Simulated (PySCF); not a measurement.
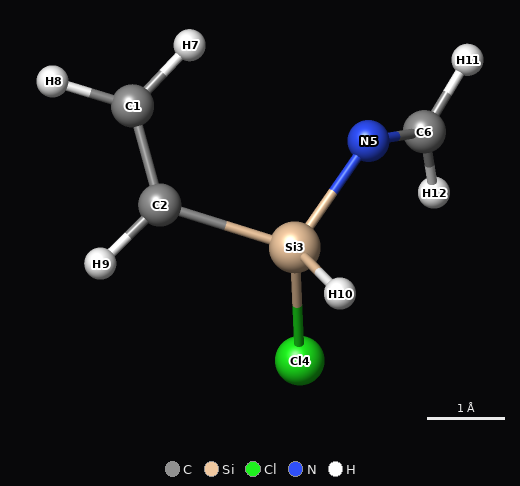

Figure 1. The structure (ball-and-stick view, seen at a tilt; atoms are numbered from 1 in the order of the input). Bond lengths as drawn: Cl–Si 2.09 Å, C–C 1.34 Å, C–H 1.10 to 1.11 Å, C–N 1.26 Å, C–Si 1.85 Å, H–Si 1.49 Å and N–Si 1.74 Å.

## What a change does: excited-state calculation on C3H6ClNSi

System: C3H6ClNSi.
Method of the first run: TDDFT LDA/def2-SVPD, vertical, gas phase, core orbitals frozen in the response (PySCF 2.14.0).

The geometry comes from this level: PBE0-D3(BJ)/def2-SVP. Text and figures count atoms from 1; the logs count them from 0 in places.

Input, the first run:
```
{"job": {"kind": "uv", "xc": "LDA", "basis": "def2-SVPD", "ip": true}, "charge": 0, "multiplicity": 1}
C      0.250497    -2.012479     1.050944
C     -0.176395    -3.264565     0.849381
Si    -1.725452    -3.642187    -0.094586
Cl    -2.920834    -4.907974     1.059969
N     -2.539688    -2.140927    -0.435158
C     -3.724279    -1.834307    -0.127320
H     -0.301816    -1.152763     0.656438
H      1.164632    -1.795782     1.614705
H      0.403494    -4.100033     1.261920
H     -1.483119    -4.344205    -1.381665
H     -4.131444    -0.841791    -0.394488
H     -4.417286    -2.510548     0.415095
```

The first line tells a small driver script what to run in PySCF; the rest is the geometry in Å.

Launched with:
```bash
OMP_NUM_THREADS=1 python <driver script> task.json out
```

Hardware: 1 CPU thread, shared host.

Output (the first run):
```
coarse grid: 11288 points
cycle   1  E = -917.6737581899  dE =  3.845e-01  |g| = 5.451e-01  |ddm| = 5.317e+00
cycle   2  E = -917.4350701950  dE =  2.387e-01  |g| = 1.107e+00  |ddm| = 2.928e+00
cycle   3  E = -917.7318309507  dE = -2.968e-01  |g| = 2.956e-01  |ddm| = 2.198e+00
cycle   4  E = -917.7527707202  dE = -2.094e-02  |g| = 4.145e-02  |ddm| = 3.959e-01
cycle   5  E = -917.7531766148  dE = -4.059e-04  |g| = 1.845e-02  |ddm| = 1.026e-01
cycle   6  E = -917.7532814806  dE = -1.049e-04  |g| = 2.883e-03  |ddm| = 3.588e-02
cycle   7  E = -917.7532834733  dE = -1.993e-06  |g| = 1.386e-03  |ddm| = 7.905e-03
final grid: 100520 points
cycle   8  E = -917.8722149190  dE = -2.549e-05  |g| = 4.099e-03  |ddm| = 9.846e-02
cycle   9  E = -917.8721957705  dE =  1.915e-05  |g| = 9.562e-03  |ddm| = 1.805e-02
cycle  10  E = -917.8722184599  dE = -2.269e-05  |g| = 1.655e-03  |ddm| = 1.348e-02
cycle  11  E = -917.8722192013  dE = -7.414e-07  |g| = 2.140e-04  |ddm| = 2.494e-03
cycle  12  E = -917.8722192022  dE = -9.079e-10  |g| = 2.205e-04  |ddm| = 6.094e-04
cycle  13  E = -917.8722192152  dE = -1.298e-08  |g| = 3.551e-05  |ddm| = 2.865e-04
cycle  14  E = -917.8722192155  dE = -3.224e-10  |g| = 7.087e-06  |ddm| = 6.570e-05
converged SCF energy = -917.8722192155

Static polarisability (au): isotropic 87.692, principal 69.409 93.585 100.081

Singlet excitations
state   eV       nm        f      main configurations
  1   3.8555    321.6   0.00022   H->L 0.99
  2   4.2124    294.3   0.00976   H->L+1 0.98
  3   4.7775    259.5   0.00291   H-1->L 0.99
  4   4.9354    251.2   0.02190   H-2->L 0.97
  5   5.4317    228.3   0.00045   H-3->L 0.99
  6   5.4999    225.4   0.00130   H-2->L+1 0.97
  7   5.8758    211.0   0.01180   H-4->L 0.89, H-5->L 0.10
  8   5.9833    207.2   0.00468   H->L+2 0.67, H-3->L+1 0.29
  9   5.9855    207.1   0.02182   H-3->L+1 0.63, H->L+2 0.30
 10   6.2921    197.0   0.00743   H->L+3 0.94

Triplet excitations (Tamm-Dancoff, eV): 3.3560 4.0809 4.5888 4.7440
Vertical ionisation energy (delta-SCF) = 9.2781 eV
Vertical electron affinity (delta-SCF) = -0.4017 eV
```

The input of the second run differs as follows (lines with − go, lines with + come):
```diff
-"xc": "LDA"
+"xc": "HF"
```

Predict how the results change.

The total energies belong to different methods, so their difference says nothing on which is more stable or more accurate. The HOMO goes from −6.21 to −10.56 eV. The LUMO goes from −2.61 to 2.46 eV. The dipole moment goes from 1.26 to 1.47 D. The lowest excitation goes from 3.86 to 4.70 eV. The strongest computed line goes from 4.94 to 7.18 eV (the strongest in each run, whichever transition that is). The method changes from LDA to HF. Exact exchange removes part of the self-interaction error of semilocal functionals, which pushes filled and empty levels apart. The SCF takes 11 iterations against 14.

Output (the second run):
```
final grid: 100520 points
cycle   1  E = -919.5770524808  dE =  7.340e-01  |g| = 4.996e-01  |ddm| = 4.620e+00
cycle   2  E = -919.6540570721  dE = -7.700e-02  |g| = 2.247e-01  |ddm| = 1.252e+00
cycle   3  E = -919.6661211174  dE = -1.206e-02  |g| = 7.244e-02  |ddm| = 5.683e-01
cycle   4  E = -919.6678448706  dE = -1.724e-03  |g| = 2.468e-02  |ddm| = 1.728e-01
cycle   5  E = -919.6680304852  dE = -1.856e-04  |g| = 4.906e-03  |ddm| = 5.597e-02
cycle   6  E = -919.6680522753  dE = -2.179e-05  |g| = 2.260e-03  |ddm| = 1.796e-02
cycle   7  E = -919.6680563105  dE = -4.035e-06  |g| = 7.768e-04  |ddm| = 9.507e-03
cycle   8  E = -919.6680567107  dE = -4.003e-07  |g| = 2.687e-04  |ddm| = 3.386e-03
cycle   9  E = -919.6680567573  dE = -4.660e-08  |g| = 6.820e-05  |ddm| = 1.175e-03
cycle  10  E = -919.6680567608  dE = -3.517e-09  |g| = 1.847e-05  |ddm| = 3.287e-04
cycle  11  E = -919.6680567611  dE = -2.960e-10  |g| = 5.365e-06  |ddm| = 9.392e-05
converged SCF energy = -919.6680567611

Static polarisability (au): isotropic 78.647, principal 63.122 82.797 90.022

Singlet excitations
state   eV       nm        f      main configurations
  1   4.7048    263.5   0.00015   H-1->L+1 0.58, H->L+1 0.10
  2   7.1752    172.8   0.48350   H->L+2 0.33, H->L+3 0.29, H->L 0.17
  3   7.6674    161.7   0.00167   H-2->L+2 0.21, H-2->L+3 0.17, H-2->L 0.12
  4   8.1737    151.7   0.42936   H-4->L+1 0.23, H-2->L+1 0.21, H-3->L+1 0.17
  5   8.2187    150.9   0.04646   H->L+2 0.43, H->L+3 0.15, H->L 0.14
  6   8.5228    145.5   0.04640   H-1->L 0.58
  7   9.0340    137.2   0.01051   H->L+1 0.36, H->L+4 0.12, H->L+3 0.12
  8   9.1544    135.4   0.03738   H-1->L+2 0.19, H-2->L 0.11, H-1->L+3 0.09
  9   9.3141    133.1   0.02311   H-1->L+2 0.21, H->L+1 0.11, H->L+4 0.10
 10   9.3755    132.2   0.03235   H->L+4 0.12, H->L+6 0.11, H->L+9 0.11

Triplet excitations (Tamm-Dancoff, eV): 3.5046 4.0249 4.3180 6.9569
Vertical ionisation energy (delta-SCF) = 8.4547 eV
```

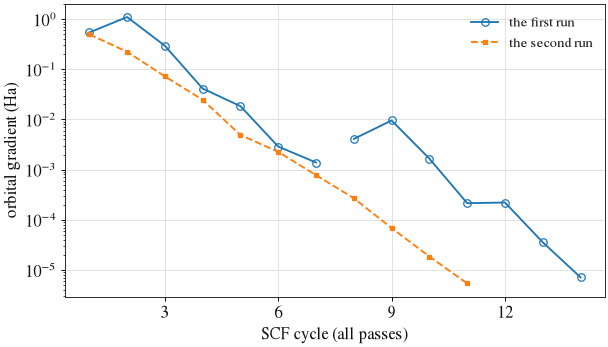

Figure 2. Convergence of the two runs: orbital gradient against the SCF cycle. A break in a curve parts two SCF passes (coarse and final grid). The first run takes 14 cycles in all, and the second run takes 11.

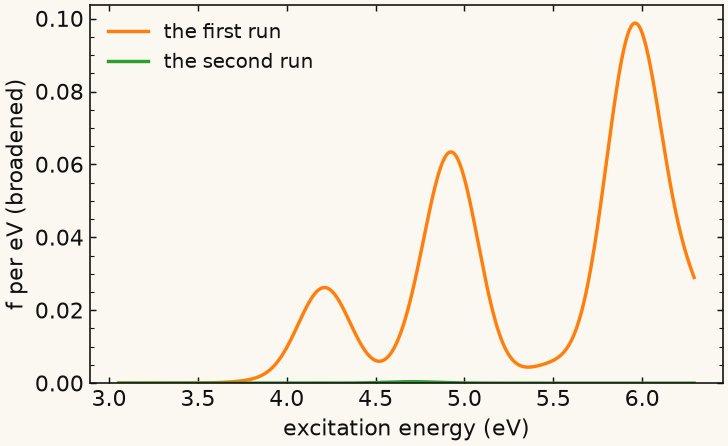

Figure 3. Absorption of the two runs from their computed states, each broadened by a Gaussian of 0.35 eV full width; the range ends where the shorter list of states ends.

The two runs side by side:

| quantity | the first run | the second run |
| --- | --- | --- |
| outcome | converged | converged |
| total energy (hartree) | −917.872219 | −919.668057 |
| HOMO (eV) | −6.21 | −10.56 |
| LUMO (eV) | −2.61 | 2.46 |
| dipole moment (D) | 1.26 | 1.47 |
| lowest excitation (eV) | 3.86 | 4.70 |
| SCF iterations | 14 | 11 |
| strongest computed line (eV) | 4.94 | 7.18 |
| basis functions | 179 | 179 |
| wall time (shared host) | 92 s | 27 s |

Hardware used for the timed runs behind this: one thread of Arm Neoverse V1. The machines were shared with other jobs.
